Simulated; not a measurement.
# Structure of NaI

NaI, orthorhombic, space group Cmme (No. 67), a = 7.861 Å, b = 16.116 Å and c = 4.300 Å. This is the relaxed structure, by PBEsol.

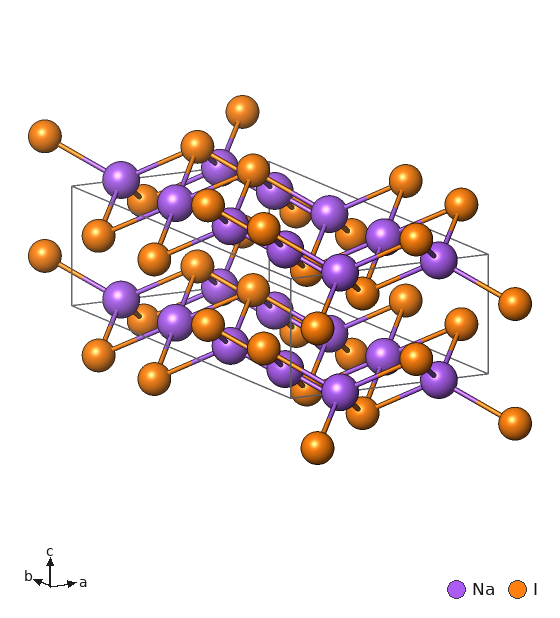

Thin lines mark the conventional cell. Atoms beyond the cell are drawn where they complete the neighbours of those inside.

Of the 8 Na atoms in the cell, 4 have four I neighbours, 3.11 Å away. The other 4 have four I neighbours, 3.16 Å away, in a flat square. Each I is bound to four Na. The bonds drawn link the atoms into layers; none run from one layer to the next.

With 8 formula units in a cell of 544.7 Å³ the density is 3.66 g/cm³. This arrangement was built for the calculation; it isn't taken from a measured crystal.

The run (cell relaxation, PBEsol, NaI, 8 atoms, k-mesh 4×4×6, cutoff 420 eV) took 13 s on 4 threads of AMD EPYC 7R13 (Zen 3), shared host.
